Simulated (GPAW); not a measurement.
Run report: AlBrF, property calculation

The run: property calculation of AlBrF, multiplicity 2, SMILES [F][Al][Br]. Method and program: HSE03/plane waves, UKS, scalar-relativistic datasets (GPAW 26.7.0).

The geometry comes from this level: PBE0-D4/def2-TZVP.

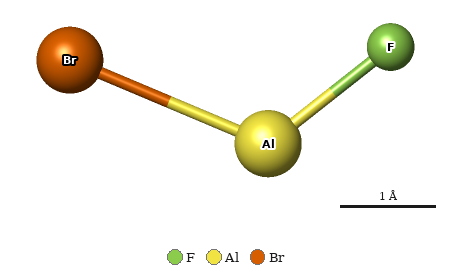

The structure as given in the input (ball-and-stick view, seen on its broad side). Sticks mark near contacts. Bond lengths as drawn: Al–Br 2.27 Å and Al–F 1.65 Å.

Key numbers

```tsv
quantity	value
outcome	converged
energy relative to the program's reference atoms	−46.6436 eV
largest force	0.374 eV/Å
dipole moment	1.75 D
hardware	1 thread of Intel Xeon @ 2.70GHz, 189 GiB of memory available, shared host
wall time	2.2 min
peak memory	0.39 GiB
```

Input file (run_sp.py)
```python
from ase.io import read
from gpaw import GPAW, PW

molecule = read('run.sdf')
molecule.set_cell([9.0, 9.0, 9.0])
molecule.center()
molecule.pbc = True
molecule.set_initial_magnetic_moments([0.333333, 0.333333, 0.333333])

calc = GPAW(mode=PW(450),
            xc='HSE03',
            occupations={'name': 'fermi-dirac', 'width': 0.0, 'fixmagmom': True},
            maxiter=80,
            symmetry='off',
            txt='-')
molecule.calc = calc

energy = molecule.get_potential_energy()
print(f'Energy                  {energy:.5f} eV')
forces = molecule.get_forces()
print('Forces (eV/Ang)')
for symbol, f in zip(molecule.symbols, forces):
    print(f'{symbol:2} {f[0]:9.4f} {f[1]:9.4f} {f[2]:9.4f}')
```

File run.sdf
```

     RDKit          3D

  3  2  0  0  0  0  0  0  0  0999 V2000
   -1.1200    1.0166   -0.5105 F   0  0  0  0  0  0  0  0  0  0  0  0
   -0.4400   -0.4682   -0.2888 Al  0  0  0  0  0  2  0  0  0  0  0  0
    1.5490   -0.6132    0.7862 Br  0  0  0  0  0  0  0  0  0  0  0  0
  2  1  1  0
  3  2  1  0
M  RAD  1   2   2
M  END
$$$$
```

Launch command:
```bash
OMP_NUM_THREADS=1 python run_sp.py
```

The program's output
```
__  _  _
 | _ |_)|_||  |
 |__||  | ||/\| - 26.7.0

units:  Angstrom and eV
cores:  1
OpenMP: False

Versions:
  Python: 3.12.14
  ASE:    3.29.0
  Numpy:  2.5.5
  Scipy:  1.18.1
  Libxc:  7.0.0

Input parameters:
  mode=PW(ecut=450.00000000000006),
  maxiter=80,
  occupations=Occupations(name='fermi-dirac', width=0.0, fixmagmom=True),
  symmetry=Symmetry(point_group=False, time_reversal=False),
  xc=XC(name='HSE03')

Diagonalizing LCAO Hamiltonian
Converting LCAO to pw mode
       .---------------------.
      /|                     |
     / |                     |
    /  |                     |
   /   |                     |
  /    |                     |
 *     |                     |
 |     |                     |
 |     |          Br         |
 |     |    FAl              |
 |     |                     |
 |     .---------------------.
 |    /                     /
 |   /                     /
 |  /                     /
 | /                     /
 |/                     /
 *---------------------*

Atoms  # Å, Bohr magnetons
|   | symbol |        x |        y |        z |    initial magnetic moments |
|---|--------|----------|----------|----------|-----------------------------|
| 0 |      F | 3.165500 | 5.314900 | 3.851650 | ( 0.0000,  0.0000,  0.3333) |
| 1 |     Al | 3.845500 | 3.830100 | 4.073350 | ( 0.0000,  0.0000,  0.3333) |
| 2 |     Br | 5.834500 | 3.685100 | 5.148350 | ( 0.0000,  0.0000,  0.3333) |

Unit cell  # Å
| periodic |        x |        y |        z |  lengths |    angles |
|----------|----------|----------|----------|----------|-----------|
|      yes | 9.000000 | 0.000000 | 0.000000 | 9.000000 | 90.000000 |
|      yes | 0.000000 | 9.000000 | 0.000000 | 9.000000 | 90.000000 |
|      yes | 0.000000 | 0.000000 | 9.000000 | 9.000000 | 90.000000 |

Number of symmetries: 1
Symmetry operations  # r_c * U_cc + t_c -> r_c
|   | kind |            matrix            |
|---|------|------------------------------|
| 0 |  E   |  1, 0, 0,  0, 1, 0,  0, 0, 1 |

BZ-sampling:
  Number of BZ points: 1
  Number of IBZ points: 1

  Monkhorst-Pack size: [1, 1, 1]
  Monkhorst-Pack shift: [0, 0, 0]

K-points  # in reciprocal-cell coordinates
|   |                                coordinates |     weight |
|---|--------------------------------------------|------------|
| 0 | (  0.00000000,   0.00000000,   0.00000000) | 1.00000000 |

Plane wave coefficients: 7896
Cutoff: 450.00000000000006 eV

Spin-components: 2 (collinear spins)
Bands:           12
Projectors:      15
Spin-degeneracy: 1
Datatype:        float64

  Storage: CPU
  Wave functions: 3_032_064 bytes (3_032_064 per core)
  Projectors: 3_411_072 bytes (3_411_072 per core)

Parallelization:
  kpt:    1
  domain: 1
  band:   1

Density:
  Valence electrons: 17.0
  Components: 2
  Grid points: [45 45 45]
  Charge: 0.0  # |e|

Potential:
  Grid points: [45 45 45]

species:
  F:
    name:    Fluorine
    Z:       9.0
    valence: 7
    core:    2
    charge:  0.0  # [|e|]
    file:    F.PBE.gz
    compensation charges:
      type: gauss
      rc: 0.20  # [Å]
      lmax: 2
    cutoffs:
      filter: 1.14  # [Å]
      core: 0.74  # [Å]
    projectors
    | kind |    occ | energy [eV] | rcut [Å] |
    |------|--------|-------------|----------|
    |   2s |  2.000 |     -29.898 |    0.635 |
    |   2p |  5.000 |     -11.110 |    0.635 |
    |    s |        |      -2.687 |    0.635 |
    |    p |        |      16.102 |    0.635 |
    |    d |        |       0.000 |    0.635 |

    Using partial waves for F as LCAO basis

  Al:
    name:    Aluminium
    Z:       13.0
    valence: 3
    core:    10
    charge:  0.0  # [|e|]
    file:    Al.PBE.gz
    compensation charges:
      type: gauss
      rc: 0.34  # [Å]
      lmax: 2
    cutoffs:
      filter: 1.91  # [Å]
      core: 2.36  # [Å]
    projectors
    | kind |    occ | energy [eV] | rcut [Å] |
    |------|--------|-------------|----------|
    |   3s |  2.000 |      -7.753 |    1.085 |
    |   3p |  1.000 |      -2.712 |    1.085 |
    |    s |        |      19.459 |    1.085 |
    |    p |        |      24.499 |    1.085 |
    |    d |        |       0.000 |    1.085 |

    Using partial waves for Al as LCAO basis

  Br:
    name:    Bromine
    Z:       35.0
    valence: 7
    core:    28
    charge:  0.0  # [|e|]
    file:    Br.PBE.gz
    compensation charges:
      type: gauss
      rc: 0.35  # [Å]
      lmax: 2
    cutoffs:
      filter: 1.98  # [Å]
      core: 2.38  # [Å]
    projectors
    | kind |    occ | energy [eV] | rcut [Å] |
    |------|--------|-------------|----------|
    |   4s |  2.000 |     -20.121 |    1.111 |
    |   4p |  5.000 |      -7.861 |    1.111 |
    |    s |        |       7.091 |    1.111 |
    |    p |        |      19.351 |    1.111 |
    |    d |        |       0.000 |    1.111 |

    Using partial waves for Br as LCAO basis

Reference energy: -80219.751779  # eV

eigensolver:
  PPCG
  Converge bands: occupied
  niter=2

density mixing:
  MSR1-Mixer
  Pratt-step length: 0.05
  Maximum mixing coefficient: 0.75
  Old densities: 10
  SVD Regularization: 0.005
  Good broyden scale: 1.0
  Trust region scale: 1.0
  Backstep threshold: 4.0
  History deletion threshold: 6.0
  Fourier metric: weight=20.0, sigma=0.015

occupation numbers:
  Fixed magnetic moment: 1.000
  # Zero width

poisson solver:
  ecut: 3600.0000000000005  # eV

xc functional:
  name: HYB_GGA_XC_HSE03 with 2 nearest neighbor stencil

Initialization done in: 2.119 s

convergence criteria:
- Maximum [total energy] change in last 3 cyles: 0.0005 eV / valence electron
- Maximum integral of absolute [dens]ity change: 0.0001 electrons / valence electron
- Maximum integral of absolute [eigenst]ate change: 4e-08 eV^2 / valence electron
maximum number of iterations: 80

IBZ(<points: 1, symmetries: 1>)
Occupied bands: 9
Transforming wave functions from IBZ to BZ: 0.009 seconds
Distributing wave functions and iFFT-ing to real space: 0.040 seconds
SCF iterations
|iter     |     time |      energy | eigst |  dens |  magmom |
|---------|----------|-------------|-------|-------|---------|
|iter:   1| 00:00:06 | -818.431966 | -0.04 |       |  +0.9848|
|iter:   2| 00:00:12 |  -46.898220 | -0.23 | -0.57 |  +0.9855|
|iter:   3| 00:00:19 |  -46.819574 | -0.91 | -0.73 |  +0.9876|
|iter:   4| 00:00:26 |  -46.576848 | -1.10 | -0.84 |  +0.9910|
|iter:   5| 00:00:33 |  -46.675288 | -1.30 | -1.02 |  +0.9952|
|iter:   6| 00:00:40 |  -46.656420 | -2.12 | -1.22 |  +0.9979|
|iter:   7| 00:00:47 |  -46.658593 | -2.90 | -1.46 |  +0.9991|
|iter:   8| 00:00:55 |  -46.654730c| -3.31 | -1.63 |  +1.0000|
|iter:   9| 00:01:02 |  -46.646893 | -3.03 | -1.91 |  +1.0000|
|iter:  10| 00:01:09 |  -46.645572 | -3.26 | -2.05 |  +1.0000|
|iter:  11| 00:01:18 |  -46.644496c| -4.48 | -2.23 |  +1.0000|
|iter:  12| 00:01:29 |  -46.643588c| -3.98 | -2.40 |  +1.0000|
|iter:  13| 00:01:36 |  -46.643610c| -4.08 | -2.96 |  +1.0000|
|iter:  14| 00:01:44 |  -46.643629c| -5.68 | -3.36 |  +1.0000|
|iter:  15| 00:01:50 |  -46.643622c| -5.52 | -3.62 |  +1.0000|
|iter:  16| 00:01:56 |  -46.643623c| -7.29 | -4.19c|  +1.0000|
|iter:  17| 00:02:03 |  -46.643623c| -6.93 | -4.28c|  +1.0000|
|iter:  18| 00:02:10 |  -46.643623c| -8.83c| -4.67c|  +1.0000|

Converged in 18 steps
SCF loop duration: 127.459 s (7.081 s/step)
Energy contributions relative to reference atoms: (reference = -80219.751779)

Energy contributions:
  Kinetic:           9.079413
  Coulomb:          -7.594260
  Zero:              0.075041
  External:          0.000000
  Xc:              754.690927
  Entropy:           0.000000
  Spinorbit:         0.000000
  Hybrid_Xc_Cc:      -749.539410
  Hybrid_Xc_Vc:        -9.923531
  Hybrid_Xc_Vv:       -43.431803
  ----------------------------
  Free energy:     -46.643623
  Extrapolated:    -46.643623

dipole moment: (-0.126323, -0.325769, -0.106167)  # |e|*Ang

Total magnetic moment: (0.000000, 0.000000, 0.999999)

Local magnetic moments
|        x |        y |        z |
|----------|----------|----------|
| 0.000000 | 0.000000 | 0.036303 |  # F    0
| 0.000000 | 0.000000 | 0.242059 |  # Al   1
| 0.000000 | 0.000000 | 0.092224 |  # Br   2

Fermi levels: -6.016, -3.296
Eigenvalues  # (at kpt = [0.000, 0.000, 0.000])
| band index |      eig [eV] | occ [0-1] |      eig [eV] | occ [0-1] |
|------------|---------------|-----------|---------------|-----------|
|          0 |       -31.788 |     1.000 |       -31.659 |     1.000 |
|          1 |       -21.579 |     1.000 |       -21.405 |     1.000 |
|          2 |       -12.794 |     1.000 |       -12.513 |     1.000 |
|          3 |       -11.235 |     1.000 |       -11.151 |     1.000 |
|          4 |       -11.184 |     1.000 |       -11.117 |     1.000 |
|          5 |       -10.254 |     1.000 |        -9.853 |     1.000 |
|          6 |        -8.206 |     1.000 |        -8.160 |     1.000 |
|          7 |        -8.132 |     1.000 |        -8.041 |     1.000 |
|          8 |        -6.016 |     1.000 |        -3.296 |     0.000 |
|          9 |        -1.704 |     0.000 |        -0.720 |     0.000 |
|         10 |        -0.202 |     0.000 |         0.166 |     0.000 |
|         11 |         0.433 |     0.000 |         0.964 |     0.000 |

Gap: 2.025 eV
Transition (v -> c):
  (s=1, k=0, n=7, [0.00, 0.00, 0.00]) -> (s=0, k=0, n=8, [0.00, 0.00, 0.00])
No difference between direct/indirect transitions
Energy                  -46.64362 eV

Forces  # eV/Ang
|        x |        y |        z |
|----------|----------|----------|
| -0.06366 |  0.34364 | -0.13449 |  # F    0
|  0.13630 | -0.28042 |  0.05343 |  # Al   1
| -0.01437 |  0.00122 | -0.01059 |  # Br   2

Force computation time: 0.806  # s
Forces (eV/Ang)
F    -0.0637    0.3436   -0.1345
Al    0.1363   -0.2804    0.0534
Br   -0.0144    0.0012   -0.0106
```
